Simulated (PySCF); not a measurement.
**Ways to converge the SCF of AlC (quartet)**

Do solver options change the result for AlC (quartet), or only the number of cycles?

The runs use PySCF 2.14.0; method and basis as typed in the scripts.

1 further run of the same task is left out (it didn't finish).

## 1. The system as given

AlC (quartet): 2 atoms, charge 0, spin multiplicity 4.

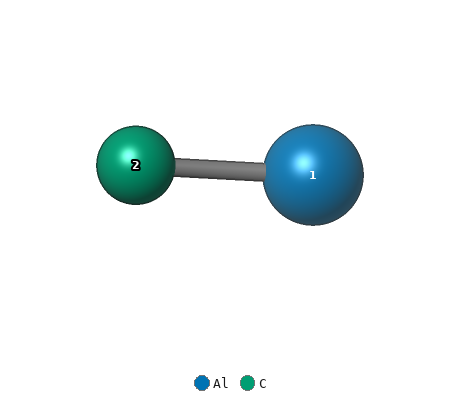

The starting geometry (aluminium blue, carbon teal); atoms are numbered from 1 in the order of the file.

## 2. The run that the others are compared with

input.py reads:

```python
from pyscf import gto, scf, mp

mol = gto.M(
    atom='Al 0 0 0; C 0 0 1.905',
    basis='jorge-dzp-dkh',
    charge=0,
    spin=3,
    verbose=4,
)
mf = scf.UHF(mol)
mf = mf.sfx2c1e()
mf.kernel()
mp.MP2(mf, frozen=6).kernel()
mf.dip_moment()
print('orbital energies (hartree):', [e[max(0, n-3):n+3].round(4) for e, n in zip(mf.mo_energy, mol.nelec)])
```

Launch:

```sh
OMP_NUM_THREADS=1 python input.py
```

The log of this run is left out.

It gives: E(SCF) = -280.100429 Eh, 13 cycles, E(MP2) − E(SCF) = -0.10493 Eh, ⟨S²⟩ = 3.757, μ = 0.62 D (of the SCF density).

The bond length is a typed value, not an optimised one. The quartet is typed in the script; nothing here shows that it is the ground state.

## 3. Level shift 1 hartree

Variant 1 changes level shift: none → 1 hartree.

Changes to input.py since step 2:

```diff
@@ -11,2 +11,3 @@
 mf = mf.sfx2c1e()
+mf.level_shift = 1.0
 mf.kernel()
```

Launch:

```sh
OMP_NUM_THREADS=1 python input.py
```

Standard output:

```text
PySCF version 2.14.0

[INPUT] verbose = 4
[INPUT] num. atoms = 2
[INPUT] num. electrons = 19
[INPUT] charge = 0
[INPUT] spin (= nelec alpha-beta = 2S) = 3
[INPUT] symmetry False subgroup None
[INPUT] Mole.unit = angstrom
[INPUT] Symbol           X                Y                Z      unit          X                Y                Z       unit  Magmom
[INPUT]  1 Al     0.000000000000   0.000000000000   0.000000000000 AA    0.000000000000   0.000000000000   0.000000000000 Bohr   0.0
[INPUT]  2 C      0.000000000000   0.000000000000   1.905000000000 AA    0.000000000000   0.000000000000   3.599928267296 Bohr   0.0

nuclear repulsion = 21.667098399874
number of shells = 19
number of NR pGTOs = 73
number of NR cGTOs = 39
basis = jorge-dzp-dkh
ecp = {}

******** <class 'pyscf.x2c.sfx2c1e.sfX2C1eUHF'> ********
method = sfX2C1eUHF
initial guess = minao
damping factor = 0
level_shift factor = 1.0
DIIS = <class 'pyscf.scf.diis.CDIIS'>
diis_start_cycle = 1
diis_space = 8
diis_damp = 0
SCF conv_tol = 1e-09
SCF conv_tol_grad = None
SCF max_cycles = 50
direct_scf = True
direct_scf_tol = 1e-13
number electrons alpha = 11  beta = 8

******** <class 'pyscf.x2c.sfx2c1e.SpinFreeX2CHelper'> ********
approx = 1e
xuncontract = 1
Set gradient conv threshold to 3.16228e-05
init E= -279.826786028546
[... the frontier-level lines of each cycle are left out ...]

cycle= 1 E= -280.05739381411  delta_E= -0.231  |g|= 0.152  |ddm|= 1.02
cycle= 2 E= -280.074006072813  delta_E= -0.0166  |g|= 0.0878  |ddm|= 0.127
cycle= 3 E= -280.082088588594  delta_E= -0.00808  |g|= 0.0607  |ddm|= 0.0985
cycle= 4 E= -280.087385633938  delta_E= -0.0053  |g|= 0.0443  |ddm|= 0.0849
cycle= 5 E= -280.09084180778  delta_E= -0.00346  |g|= 0.0347  |ddm|= 0.0663
cycle= 6 E= -280.093487689823  delta_E= -0.00265  |g|= 0.0286  |ddm|= 0.0572
cycle= 7 E= -280.095743160519  delta_E= -0.00226  |g|= 0.0245  |ddm|= 0.0562
cycle= 8 E= -280.097064261241  delta_E= -0.00132  |g|= 0.021  |ddm|= 0.0385
cycle= 9 E= -280.098415235663  delta_E= -0.00135  |g|= 0.018  |ddm|= 0.0495
cycle= 10 E= -280.09922356734  delta_E= -0.000808  |g|= 0.0149  |ddm|= 0.0374
[... 12 lines of further cycles left out ...]
cycle= 23 E= -280.100428694698  delta_E= -2.77e-07  |g|= 0.000275  |ddm|= 0.000789
cycle= 24 E= -280.100428840359  delta_E= -1.46e-07  |g|= 0.000199  |ddm|= 0.000569
cycle= 25 E= -280.100428917786  delta_E= -7.74e-08  |g|= 0.000147  |ddm|= 0.000416
cycle= 26 E= -280.100428958125  delta_E= -4.03e-08  |g|= 0.000108  |ddm|= 0.000296
cycle= 27 E= -280.100428979196  delta_E= -2.11e-08  |g|= 7.99e-05  |ddm|= 0.000213
cycle= 28 E= -280.100428990129  delta_E= -1.09e-08  |g|= 5.84e-05  |ddm|= 0.000151
cycle= 29 E= -280.100428995719  delta_E= -5.59e-09  |g|= 4.21e-05  |ddm|= 0.000105
cycle= 30 E= -280.100428998523  delta_E= -2.8e-09  |g|= 3.01e-05  |ddm|= 7.15e-05
cycle= 31 E= -280.100428999936  delta_E= -1.41e-09  |g|= 2.13e-05  |ddm|= 4.99e-05
cycle= 32 E= -280.100429000642  delta_E= -7.06e-10  |g|= 1.5e-05  |ddm|= 3.43e-05
Extra cycle  E= -280.100429001189  delta_E= -5.47e-10  |g|= 6.09e-06  |ddm|= 4.7e-05
converged SCF energy = -280.100429001189  <S^2> = 3.7567786  2S+1 = 4.0033879

******** <class 'pyscf.mp.ump2.UMP2'> ********
nocc = (np.int64(5), np.int64(2)), nmo = (33, 33)
frozen orbitals 6
E(UMP2) = -280.205364303088  E_corr = -0.104935301899671
E(SCS-UMP2) = -280.202776250419  E_corr = -0.102347249230016
E_corr(same-spin) = -0.0272020535187566
E_corr(oppo-spin) = -0.0777332483809147
Dipole moment(X, Y, Z, Debye): -0.00000,  0.00000, -0.62012
orbital energies (hartree): [array([-0.4098, -0.4098, -0.3104,  0.0498,  0.0498,  0.1286]), array([-3.2151, -0.6096, -0.32  ,  0.0207,  0.0207,  0.0865])]
```

It took 1.7 s on 1 thread of Arm Neoverse N1, shared host; peak memory 0.14 GiB.

Result: E(SCF) = -280.100429 Eh (no change), 32 cycles, E(MP2) − E(SCF) = -0.10494 Eh, ⟨S²⟩ = 3.757, μ = 0.62 D (of the SCF density).

## 4. DIIS space off

Variant 2 changes DIIS space: default → off.

Changes to input.py since step 2:

```diff
@@ -11,2 +11,3 @@
 mf = mf.sfx2c1e()
+mf.diis = False
 mf.kernel()
```

Launch:

```sh
OMP_NUM_THREADS=1 python input.py
```

Standard output:

```text
[... 24 set-up lines left out, the same as in an earlier log ...]
level_shift factor = 0
DIIS disabled
[... 11 set-up lines left out, the same as in an earlier log ...]
init E= -279.826786028546
[... the frontier-level lines of each cycle are left out ...]

cycle= 1 E= -280.044275646986  delta_E= -0.217  |g|= 0.149  |ddm|= 1.13
cycle= 2 E= -280.075912872648  delta_E= -0.0316  |g|= 0.0765  |ddm|= 0.347
cycle= 3 E= -280.086767777069  delta_E= -0.0109  |g|= 0.0451  |ddm|= 0.177
cycle= 4 E= -280.092396414084  delta_E= -0.00563  |g|= 0.0319  |ddm|= 0.0995
cycle= 5 E= -280.095592561926  delta_E= -0.0032  |g|= 0.0246  |ddm|= 0.0734
cycle= 6 E= -280.097496945271  delta_E= -0.0019  |g|= 0.0194  |ddm|= 0.0547
cycle= 7 E= -280.09864826346  delta_E= -0.00115  |g|= 0.0155  |ddm|= 0.0421
cycle= 8 E= -280.09935002421  delta_E= -0.000702  |g|= 0.0123  |ddm|= 0.0326
cycle= 9 E= -280.099777781741  delta_E= -0.000428  |g|= 0.00971  |ddm|= 0.0253
cycle= 10 E= -280.100037697962  delta_E= -0.00026  |g|= 0.00762  |ddm|= 0.0197
[... 14 lines of further cycles left out ...]
cycle= 25 E= -280.100428854658  delta_E= -1.03e-07  |g|= 0.000152  |ddm|= 0.000398
cycle= 26 E= -280.100428915057  delta_E= -6.04e-08  |g|= 0.000116  |ddm|= 0.000305
cycle= 27 E= -280.10042895059  delta_E= -3.55e-08  |g|= 8.91e-05  |ddm|= 0.000234
cycle= 28 E= -280.100428971492  delta_E= -2.09e-08  |g|= 6.83e-05  |ddm|= 0.00018
cycle= 29 E= -280.100428983788  delta_E= -1.23e-08  |g|= 5.24e-05  |ddm|= 0.000138
cycle= 30 E= -280.100428991019  delta_E= -7.23e-09  |g|= 4.02e-05  |ddm|= 0.000106
cycle= 31 E= -280.100428995273  delta_E= -4.25e-09  |g|= 3.08e-05  |ddm|= 8.14e-05
cycle= 32 E= -280.100428997774  delta_E= -2.5e-09  |g|= 2.36e-05  |ddm|= 6.24e-05
cycle= 33 E= -280.100428999246  delta_E= -1.47e-09  |g|= 1.81e-05  |ddm|= 4.79e-05
cycle= 34 E= -280.100429000111  delta_E= -8.65e-10  |g|= 1.39e-05  |ddm|= 3.68e-05
Extra cycle  E= -280.10042900062  delta_E= -5.09e-10  |g|= 1.06e-05  |ddm|= 2.82e-05
converged SCF energy = -280.10042900062  <S^2> = 3.7567791  2S+1 = 4.0033881

******** <class 'pyscf.mp.ump2.UMP2'> ********
nocc = (np.int64(5), np.int64(2)), nmo = (33, 33)
frozen orbitals 6
E(UMP2) = -280.205365459111  E_corr = -0.104936458490751
E(SCS-UMP2) = -280.202777522326  E_corr = -0.102348521705892
E_corr(same-spin) = -0.0272021867111642
E_corr(oppo-spin) = -0.0777342717795869
Dipole moment(X, Y, Z, Debye): -0.00000,  0.00000, -0.62026
orbital energies (hartree): [array([-0.4098, -0.4098, -0.3104,  0.0498,  0.0498,  0.1286]), array([-3.2151, -0.6096, -0.32  ,  0.0207,  0.0207,  0.0865])]
```

It took 1.6 s on 1 thread of Arm Neoverse N1, shared host.

This run: E(SCF) = -280.100429 Eh (no change), 34 cycles, E(MP2) − E(SCF) = -0.10494 Eh, ⟨S²⟩ = 3.757, μ = 0.62 D (of the SCF density).

## 5. Second-order solver on

Variant 3 changes second-order solver: off → on.

Changes to input.py since step 2:

```diff
@@ -11,2 +11,3 @@
 mf = mf.sfx2c1e()
+mf = mf.newton()
 mf.kernel()
```

Launch:

```sh
OMP_NUM_THREADS=1 python input.py
```

Standard output:

```text
[... 20 set-up lines left out, the same as in an earlier log ...]
******** <class 'pyscf.soscf.newton_ah.SecondOrdersfX2C1eUHF'> ********
method = SecondOrdersfX2C1eUHF
[... 17 set-up lines left out, the same as in an earlier log ...]
******** <class 'pyscf.x2c.sfx2c1e.sfX2C1eUHF'> Newton solver flags ********
SCF tol = 1e-09
conv_tol_grad = None
max. SCF cycles = 50
[... 2 set-up lines left out, the same as in an earlier log ...]
max_cycle_inner = 12
max_stepsize = 0.05
ah_start_tol = 1e+09
ah_level_shift = 0
ah_conv_tol = 1e-12
ah_lindep = 1e-14
ah_start_cycle = 1
ah_max_cycle = 40
ah_grad_trust_region = 2.5
kf_interval = 4
kf_trust_region = 5
canonicalization = True
Set conv_tol_grad to 3.16228e-05
[... the frontier-level lines of each cycle are left out ...]
[... 1 set-up line left out, the same as in an earlier log ...]
[... 1 set-up line left out, the same as in an earlier log ...]
Initial guess E= -280.044275646986  |g|= 0.149321
macro= 0  E= -280.098270891386  delta_E= -0.0539952  |g|= 0.135989  3 KF 18 JK
macro= 1  E= -280.10042900098  delta_E= -0.00215811  |g|= 0.000552943  3 KF 12 JK
macro= 2  E= -280.10042900126  delta_E= -2.79726e-10  |g|= 1.57275e-05  1 KF 3 JK
Canonicalize SCF orbitals
macro X = 3  E=-280.10042900126  |g|= 1.57275e-05  total 8 KF 37 JK
converged SCF energy = -280.10042900126  <S^2> = 3.7567776  2S+1 = 4.0033874

******** <class 'pyscf.mp.ump2.UMP2'> ********
nocc = (np.int64(5), np.int64(2)), nmo = (33, 33)
frozen orbitals 6
E(UMP2) = -280.205363751953  E_corr = -0.104934750693186
E(SCS-UMP2) = -280.202775792398  E_corr = -0.102346791137786
E_corr(same-spin) = -0.0272018188777358
E_corr(oppo-spin) = -0.0777329318154506
Dipole moment(X, Y, Z, Debye): -0.00000,  0.00000, -0.62006
orbital energies (hartree): [array([-0.4098, -0.4098, -0.3104,  0.0498,  0.0498,  0.1286]), array([-3.2151, -0.6096, -0.32  ,  0.0207,  0.0207,  0.0865])]
```

It took 1.5 s on 1 thread of Arm Neoverse N1, shared host.

Result: E(SCF) = -280.100429 Eh (no change), 3 macro-iterations, E(MP2) − E(SCF) = -0.10493 Eh, ⟨S²⟩ = 3.757, μ = 0.62 D (of the SCF density).

## 6. Point-group symmetry on

Variant 4 changes point-group symmetry: off → on.

Changes to input.py since step 2:

```diff
@@ -7,2 +7,3 @@
     spin=3,
+    symmetry=True,
     verbose=4,
```

Launch:

```sh
OMP_NUM_THREADS=1 python input.py
```

Standard output:

```text
[lines on the frontier levels of each cycle are left out]
[... 7 set-up lines left out, the same as in an earlier log ...]
[INPUT] symmetry True subgroup None
[... 6 set-up lines left out, the same as in an earlier log ...]
point group symmetry = Coov
symmetry origin: [0.         0.         1.13681945]
symmetry axis x: [1. 0. 0.]
symmetry axis y: [0. 1. 0.]
symmetry axis z: [0. 0. 1.]
num. orbitals of irrep A1 = 19
num. orbitals of irrep E1x = 8
num. orbitals of irrep E1y = 8
num. orbitals of irrep E2x = 2
num. orbitals of irrep E2y = 2
[... 6 set-up lines left out, the same as in an earlier log ...]
******** <class 'pyscf.x2c.sfx2c1e.sfX2C1eSymAdaptedUHF'> ********
method = sfX2C1eSymAdaptedUHF
[... 17 set-up lines left out, the same as in an earlier log ...]
Freeze 0 electrons in irreps []
    19 free electrons in irreps A1 E1x E1y E2x E2y
[... 1 set-up line left out, the same as in an earlier log ...]
init E= -279.826786028546

cycle= 1 E= -280.044275646991  delta_E= -0.217  |g|= 0.149  |ddm|= 1.13
cycle= 2 E= -280.075912872651  delta_E= -0.0316  |g|= 0.0765  |ddm|= 0.347
cycle= 3 E= -280.085574516677  delta_E= -0.00966  |g|= 0.0443  |ddm|= 0.147
cycle= 4 E= -280.093179876733  delta_E= -0.00761  |g|= 0.0293  |ddm|= 0.138
cycle= 5 E= -280.097904724418  delta_E= -0.00472  |g|= 0.0187  |ddm|= 0.128
cycle= 6 E= -280.099662607474  delta_E= -0.00176  |g|= 0.0111  |ddm|= 0.0817
cycle= 7 E= -280.100394381295  delta_E= -0.000732  |g|= 0.00304  |ddm|= 0.0775
cycle= 8 E= -280.100426020114  delta_E= -3.16e-05  |g|= 0.000915  |ddm|= 0.0137
cycle= 9 E= -280.100428732778  delta_E= -2.71e-06  |g|= 0.000275  |ddm|= 0.00483
cycle= 10 E= -280.100428951586  delta_E= -2.19e-07  |g|= 9.87e-05  |ddm|= 0.00127
cycle= 11 E= -280.100428992863  delta_E= -4.13e-08  |g|= 4.06e-05  |ddm|= 0.000516
cycle= 12 E= -280.100429001001  delta_E= -8.14e-09  |g|= 9.47e-06  |ddm|= 0.000278
cycle= 13 E= -280.100429001315  delta_E= -3.14e-10  |g|= 3.06e-06  |ddm|= 5.73e-05
Extra cycle  E= -280.100429001334  delta_E= -1.88e-11  |g|= 1.69e-06  |ddm|= 9.33e-06
converged SCF energy = -280.100429001334  <S^2> = 3.7567774  2S+1 = 4.0033872

******** <class 'pyscf.mp.ump2.UMP2'> ********
nocc = (np.int64(5), np.int64(2)), nmo = (33, 33)
frozen orbitals 6
E(UMP2) = -280.205363479443  E_corr = -0.104934478108917
E(SCS-UMP2) = -280.202775448021  E_corr = -0.10234644668713
E_corr(same-spin) = -0.0272018388964275
E_corr(oppo-spin) = -0.0777326392124898
Dipole moment(X, Y, Z, Debye): -0.00000,  0.00000, -0.62000
orbital energies (hartree): [array([-0.4098, -0.4098, -0.3104,  0.0498,  0.0498,  0.1286]), array([-3.2151, -0.6096, -0.32  ,  0.0207,  0.0207,  0.0865])]
```

Run time: 1.5 s. Hardware: 1 thread of Arm Neoverse N1, shared host.

This run: E(SCF) = -280.100429 Eh (no change), 13 cycles, E(MP2) − E(SCF) = -0.10493 Eh, ⟨S²⟩ = 3.757, μ = 0.62 D (of the SCF density).

## 7. DIIS space 20

Variant 5 changes DIIS space: default → 20.

Changes to input.py since step 2:

```diff
@@ -11,2 +11,3 @@
 mf = mf.sfx2c1e()
+mf.diis_space = 20
 mf.kernel()
```

Launch:

```sh
OMP_NUM_THREADS=1 python input.py
```

Standard output:

```text
[... 27 set-up lines left out, the same as in an earlier log ...]
diis_space = 20
[... 12 set-up lines left out, the same as in an earlier log ...]
init E= -279.826786028546
[... the frontier-level lines of each cycle are left out ...]

cycle= 1 E= -280.044275646986  delta_E= -0.217  |g|= 0.149  |ddm|= 1.13
cycle= 2 E= -280.075912872648  delta_E= -0.0316  |g|= 0.0765  |ddm|= 0.347
cycle= 3 E= -280.085574516674  delta_E= -0.00966  |g|= 0.0443  |ddm|= 0.147
cycle= 4 E= -280.09317987673  delta_E= -0.00761  |g|= 0.0293  |ddm|= 0.138
cycle= 5 E= -280.097904724418  delta_E= -0.00472  |g|= 0.0187  |ddm|= 0.128
cycle= 6 E= -280.099662607473  delta_E= -0.00176  |g|= 0.0111  |ddm|= 0.0817
cycle= 7 E= -280.100394381295  delta_E= -0.000732  |g|= 0.00304  |ddm|= 0.0775
cycle= 8 E= -280.100426020114  delta_E= -3.16e-05  |g|= 0.000915  |ddm|= 0.0137
cycle= 9 E= -280.100428732778  delta_E= -2.71e-06  |g|= 0.000275  |ddm|= 0.00483
cycle= 10 E= -280.100428960759  delta_E= -2.28e-07  |g|= 9.01e-05  |ddm|= 0.00136
cycle= 11 E= -280.100428994227  delta_E= -3.35e-08  |g|= 3.78e-05  |ddm|= 0.000459
cycle= 12 E= -280.100429000736  delta_E= -6.51e-09  |g|= 1.45e-05  |ddm|= 0.000286
cycle= 13 E= -280.10042900119  delta_E= -4.54e-10  |g|= 6.19e-06  |ddm|= 8.19e-05
Extra cycle  E= -280.100429001279  delta_E= -8.9e-11  |g|= 3.51e-06  |ddm|= 1.62e-05
converged SCF energy = -280.100429001279  <S^2> = 3.7567777  2S+1 = 4.0033874

******** <class 'pyscf.mp.ump2.UMP2'> ********
nocc = (np.int64(5), np.int64(2)), nmo = (33, 33)
frozen orbitals 6
E(UMP2) = -280.205363900437  E_corr = -0.104934899157784
E(SCS-UMP2) = -280.202775868641  E_corr = -0.102346867362203
E_corr(same-spin) = -0.027201936492851
E_corr(oppo-spin) = -0.077732962664933
Dipole moment(X, Y, Z, Debye): -0.00000,  0.00000, -0.62005
orbital energies (hartree): [array([-0.4098, -0.4098, -0.3104,  0.0498,  0.0498,  0.1286]), array([-3.2151, -0.6096, -0.32  ,  0.0207,  0.0207,  0.0865])]
```

Wall time 1.5 s (1 thread of Arm Neoverse N1, shared host).

Outcome: E(SCF) = -280.100429 Eh (no change), 13 cycles, E(MP2) − E(SCF) = -0.10493 Eh, ⟨S²⟩ = 3.757, μ = 0.62 D (of the SCF density).

## 8. All runs together

```csv
run,E(SCF) (hartree),from base (eV),cycles,"gap, α spin (eV)",SCF dipole (D),after the SCF
base,-280.100429,0,13,9.80,0.62,"MP2 correlation -2.855 eV, core frozen"
level shift 1 hartree,-280.100429,0.0000,32,9.80,0.62,"MP2 correlation -2.855 eV, core frozen"
DIIS space off,-280.100429,0.0000,34,9.80,0.62,"MP2 correlation -2.855 eV, core frozen"
second-order solver on,-280.100429,0.0000,3 macro,9.80,0.62,"MP2 correlation -2.855 eV, core frozen"
point-group symmetry on,-280.100429,0.0000,13,9.80,0.62,"MP2 correlation -2.855 eV, core frozen"
DIIS space 20,-280.100429,0.0000,13,9.80,0.62,"MP2 correlation -2.855 eV, core frozen"
```

Wall time on 1 thread of Arm Neoverse N1, shared host, start-up included: base 1.5 s; level shift 1 hartree 1.7 s; DIIS space off 1.6 s; second-order solver on 1.5 s; point-group symmetry on 1.5 s; DIIS space 20 1.5 s.

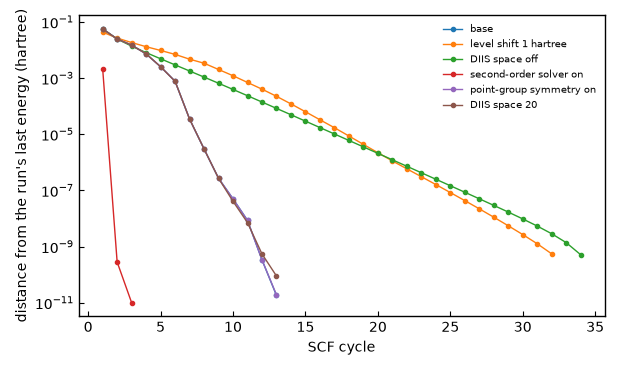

How each run approaches its own final energy.

With level shift 1 hartree or DIIS space off or second-order solver on or point-group symmetry on or DIIS space 20 the SCF ends at the base energy. The base needs 13 cycles and the run with DIIS space off needs 34.
